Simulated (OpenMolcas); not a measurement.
# Single-point calculation, with input and output: C$_{2}$H$_{4}$ (part 1 of 2)

The run: single-point calculation of C$_{2}$H$_{4}$. Method and program: CASSCF/ANO-RCC-VTZP, DKH2 (OpenMolcas 26.06).

The geometry comes from this level: GFN2-xTB.

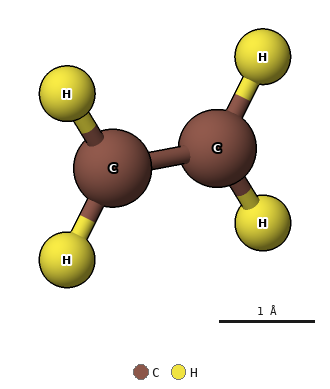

*The structure (ball-and-stick view, seen at an oblique angle).*

Input file
```
>>> EXPORT MOLCAS_PRINT=2

&GATEWAY
  COORD=mol.xyz
  BASIS=ANO-RCC-MB
  GROUP=NoSym

&SEWARD

&RASSCF
  FILEORB=$CurrDir/step1.ScfOrb
  SPIN=1
  NACTEL=2 0 0
  INACTIVE=7
  RAS2=2
  ORBLISTING=Nothing
>>> COPY $Project.RunFile RUNFIL1
>>> COPY $Project.RasOrb INPORB

&GATEWAY
  COORD=mol.xyz
  BASIS=ANO-RCC-VTZP
  GROUP=NoSym
  RICD

&SEWARD
>>> COPY $Project.RunFile RUNFIL2

&EXPBAS

&RASSCF
  FILEORB=$Project.ExpOrb
  SPIN=1
  NACTEL=2 0 0
  INACTIVE=7
  RAS2=2
  ORBLISTING=Nothing
```

File mol.xyz
```
6

C     -0.086880    -0.636790    -0.142220
C      0.086650     0.636720     0.142160
H      0.031180    -1.409010     0.600400
H     -0.356240    -0.969850    -1.131230
H     -0.029250     1.409080    -0.600620
H      0.354540     0.969850     1.131520
```

Hardware: 1 thread of Arm Neoverse V1, 24 GiB of memory available, shared host.

Launch command:
```bash
export MOLCAS_MEM=1860
pymolcas step2.input > step2.log
```

Output
```
--- Start Module: gateway ---

                                              &GATEWAY

                       available to each process: 1.9 GB of memory, 1 thread

++    Symmetry information:
      ---------------------

                    Character Table for C1

                             E
                    a        1  x, y, xy, Rz, z, xz, Ry, yz, Rx, I
--

++    Basis set information:
      ----------------------

      Basis set label: C.ANO-RCC...2S1P.

      Electronic valence basis set:
      ------------------
      Associated Effective Charge   6.000000 au
      Associated Actual Charge      6.000000 au
      Nuclear Model: Point charge

      Shell  nPrim  nBasis  Cartesian Spherical Contaminant
         s      14       2        X
         p       9       1        X

      Basis set label: H.ANO-RCC...1S.

      Electronic valence basis set:
      ------------------
      Associated Effective Charge   1.000000 au
      Associated Actual Charge      1.000000 au
      Nuclear Model: Point charge

      Shell  nPrim  nBasis  Cartesian Spherical Contaminant
         s       8       1        X
--

++    Molecular structure info:
      -------------------------

                    ************************************************
                    **** Cartesian Coordinates / bohr, angstrom ****
                    ************************************************

     Center  Label                x              y              z                     x              y              z
        1      C1              -0.164179      -1.203359      -0.268757             -0.086880      -0.636790      -0.142220
        2      C2               0.163745       1.203226       0.268643              0.086650       0.636720       0.142160
        3      H3               0.058922      -2.662643       1.134592              0.031180      -1.409010       0.600400
        4      H4              -0.673196      -1.832751      -2.137715             -0.356240      -0.969850      -1.131230
        5      H5              -0.055274       2.662775      -1.135007             -0.029250       1.409080      -0.600620
        6      H6               0.669984       1.832751       2.138263              0.354540       0.969850       1.131520

                    ***************************************
                    *    InterNuclear Distances / bohr    *
                    ***************************************

               1 C1            2 C2            3 H3            4 H4            5 H5            6 H6
    1 C1       0.000000
    2 C2       2.487566        0.000000
    3 H3       2.036829        3.963054        0.000000
    4 H4       2.036722        3.963356        3.454375        0.000000
    5 H5       3.963489        2.036784        5.790009        4.647258        0.000000
    6 H6       3.963273        2.036678        4.646431        5.789993        3.453873        0.000000

                    *******************************************
                    *    InterNuclear Distances / angstrom    *
                    *******************************************

               1 C1            2 C2            3 H3            4 H4            5 H5            6 H6
    1 C1       0.000000
    2 C2       1.316363        0.000000
    3 H3       1.077843        2.097158        0.000000
    4 H4       1.077787        2.097318        1.827977        0.000000
    5 H5       2.097388        1.077820        3.063941        2.459223        0.000000
    6 H6       2.097274        1.077763        2.458785        3.063932        1.827711        0.000000

                    **************************************
                    *    Valence Bond Angles / degree    *
                    **************************************
                          Atom centers                 Phi
                      2 C2       1 C1       3 H3       121.99
                      2 C2       1 C1       4 H4       122.02
                      3 H3       1 C1       4 H4       115.99
                      1 C1       2 C2       5 H5       122.02
                      1 C1       2 C2       6 H6       122.01
                      5 H5       2 C2       6 H6       115.97

           ***************************************************************
           *              Valence Dihedral Angles / degree               *
           ***************************************************************
                    Atom centers                       Phi1     Phi2     Theta
           3 H3       1 C1       2 C2       5 H5        121.99   122.02   179.87
           3 H3       1 C1       2 C2       6 H6        121.99   122.01    -0.05
           4 H4       1 C1       2 C2       5 H5        122.02   122.02    -0.18
           4 H4       1 C1       2 C2       6 H6        122.02   122.01   179.91
--

            Nuclear Potential Energy             33.66584938 au

--- Stop Module: gateway /rc=_RC_ALL_IS_WELL_ ---

--- Start Module: seward ---

                                              &SEWARD

                       available to each process: 1.9 GB of memory, 1 thread

               SEWARD will generate:
                  Multipole Moment integrals up to order  2
                  Kinetic Energy integrals
                  Nuclear Attraction integrals (point charge)
                  One-Electron Hamiltonian integrals
                  Velocity integrals
                  Relativistic Douglas-Kroll-Hess integrals:
                    - Parametrization         : EXP
                    - DKH order of Hamiltonian: 2
                    - DKH order of Properties : 0
                         - multipole moment operators
                         - electric potential operators
                         - contact operators
                  Orbital angular momentum around ( -0.0002  -0.0001  -0.0000 )
                  Velocity quadrupole around ( -0.0002  -0.0001  -0.0000 )
                  Atomic mean-field integrals
                  Two-Electron Repulsion integrals

                   Integrals are discarded if absolute value <: 1.00E-14
                   Integral cutoff threshold is set to       <: 1.00E-16

            Nuclear Potential Energy             33.66584938 au

      Basis set specifications :
      Symmetry species         a
      Basis functions           14

--- Stop Module: seward /rc=_RC_ALL_IS_WELL_ ---

--- Start Module: rasscf ---

                                              &RASSCF

                       available to each process: 1.9 GB of memory, 1 thread

      Header of the ONEINT file:
      --------------------------

      OrdInt status: non-squared

      Cartesian coordinates in angstrom:
      -----------------------------------------------------
      No.  Label        X            Y            Z
      -----------------------------------------------------
       1   C1        -0.08688000  -0.63679000  -0.14222000
       2   C2         0.08665000   0.63672000   0.14216000
       3   H3         0.03118000  -1.40901000   0.60040000
       4   H4        -0.35624000  -0.96985000  -1.13123000
       5   H5        -0.02925000   1.40908000  -0.60062000
       6   H6         0.35454000   0.96985000   1.13152000
      -----------------------------------------------------
      Nuclear repulsion energy =   33.66584938

++    Wave function specifications:
      -----------------------------

      Number of closed shell electrons          14
      Number of electrons in active shells       2
      Max number of holes in RAS1 space          0
      Max nr of electrons in RAS3 space          0
      Number of inactive orbitals                7
      Number of active orbitals                  2
      Number of secondary orbitals               5
      Spin quantum number                      0.0
      State symmetry                             1
--

++    Orbital specifications:
      -----------------------

      Symmetry species                           1
                                                 a
      Frozen orbitals                            0
      Inactive orbitals                          7
      Active orbitals                            2
      RAS1 orbitals                              0
      RAS2 orbitals                              2
      RAS3 orbitals                              0
      Secondary orbitals                         5
      Deleted orbitals                           0
      Number of basis functions                 14
--

++    CI expansion specifications:
      ----------------------------

      Number of CSFs                             3
      Number of spin combinations                3
      Number of determinants                     4
      Number of root(s) required                 1
      Root chosen for geometry opt.              1
      CI root used                               1

      highest root included in the CI            1
      max. size of the explicit Hamiltonian      3
--

++    Optimization specifications:
      ----------------------------

      RASSCF algorithm: Conventional
      Maximum number of macro iterations       200
      Maximum number of SX iterations          100
      Threshold for RASSCF energy            1.000E-08
      Threshold for max MO rotation          1.000E-01
      Threshold for max BLB element          1.000E-04
      Level shift parameter                  5.000E-01
      Make Quasi-Newton update
--

      The MO-coefficients are taken from the file:
      step1.ScfOrb
      Title: SCF orbitals

      Total molecular charge    0.00

      ************************************************************************************************************************
      *                                            Wave function control section                                             *
      ************************************************************************************************************************

                                         RASSCF iterations: Energy and convergence statistics
                                         ----------------------------------------------------

          iter iter root      energy       change     param      element    value   shift minimum  type update hh:mm:ss
 Nr of preliminary CI iterations:   1
        1   1    3    1   -77.98460508    0.00E+00   8.34E-04    4  14 1  2.40E-03*  0.00   0.00    SX    NO    0:00:00
        2   1    3    1   -77.98461056   -5.48E-06*  3.79E-04    4  14 1  5.15E-04*  0.00   0.00    SX    NO    0:00:00
        3   1    3    1   -77.98461074   -1.81E-07*  1.88E-04    4  14 1  1.06E-04*  0.00   0.00    SX    NO    0:00:00
        4   1    2    1   -77.98461075   -1.58E-08*  9.82E-05    4  14 1  2.25E-05   0.00   0.00    SX    NO    0:00:00
        5   1    2    1   -77.98461076   -3.13E-09   1.13E-04    5   9 1 -1.01E-05   0.00   2.04    QN   YES    0:00:00
      Convergence after  5 iterations
        6   1    2    1   -77.98461076   -1.25E-09   1.13E-04    4  14 1 -3.81E-06   0.00   2.04    QN   YES    0:00:00

      ************************************************************************************************************************
                                                      Wave function printout:
                       occupation of active orbitals, and spin coupling of open shells (u,d: Spin up or down)
      ************************************************************************************************************************

      Note: transformation to natural orbitals
      has been made, which may change the order of the CSFs.

      printout of CI-coefficients larger than  0.05 for root  1
      energy=     -77.984611
      conf/sym  11     Coeff  Weight
             1  20   0.97458 0.94980
             3  02  -0.22405 0.05020

      Natural orbitals and occupation numbers for root  1
      sym 1:   1.899606   0.100394

      ************************************************************************************************************************
      *                                                    Final results                                                     *
      ************************************************************************************************************************

++    Final optimization conditions:
      ------------------------------

      Average CI energy                             -77.98461076
      RASSCF energy for state  1                    -77.98461076
      Super-CI energy                                -0.00000000
      RASSCF energy change                           -0.00000000
      Max change in MO coefficients               6.738E-05
      Max non-diagonal density matrix element     1.125E-04
      Maximum BLB matrix element                 -3.815E-06
      (orbital pair   4,  14 in symmetry   1)
      Norm of electronic gradient            5.120E-06
--

      Final state energy(ies):
      ------------------------

::    RASSCF root number  1 Total energy:    -77.98461076
      Von Neumann Entropy (Root   1) =  0.28723

      Mulliken population analysis for root number:  1
      -----------------------------------------------

++    Molecular charges:
      ------------------

      Mulliken charges per centre
      ---------------------------

                C1      C2      H3      H4      H5      H6
      Total    6.3285  6.3285  0.8357  0.8357  0.8358  0.8357

      N-E     -0.3285 -0.3285  0.1643  0.1643  0.1642  0.1643

      Total electronic charge=   16.000000

      Total            charge=   -0.000000
--

      Expectation values of various properties for root number:  1
      -----------------------------------------------------------

++    Molecular properties:
      ---------------------

      Charge (e):
                      =   -0.0000
      Dipole Moment (debye):
      Origin of the operator (angstrom)=   -0.0001   -0.0000   -0.0000
                   X=  3.6005E-04               Y=  6.5158E-05               Z=  3.0837E-05           Total=  3.6720E-04
      Quadrupole Moment (debye*angstrom):
      Origin of the operator (angstrom)=   -0.0001   -0.0000   -0.0000
                  XX= -1.6738E+01              XY=  1.4711E-01              XZ=  5.4160E-01              YY= -1.4780E+01
                  YZ= -1.1037E-01              ZZ= -1.4622E+01
      In traceless form (debye*angstrom)
                  XX= -2.0375E+00              XY=  2.2067E-01              XZ=  8.1240E-01              YY=  9.0044E-01
                  YZ= -1.6556E-01              ZZ=  1.1370E+00
--

      LoProp population analysis for root number:  1
      -----------------------------------------------

++    LoProp analysis:
      ----------------

++    Static properties:
      ------------------

      LoProp Charges per center

                   C1       C2       H3       H4       H5       H6
      Nuclear      6.0000   6.0000   1.0000   1.0000   1.0000   1.0000
      Electronic  -6.2128  -6.2128  -0.8936  -0.8936  -0.8936  -0.8936
```

Cost: the OpenMolcas run behind this (6 atoms in its input) needed 11 s on one thread of Arm Neoverse V1. The machine was shared with other jobs.
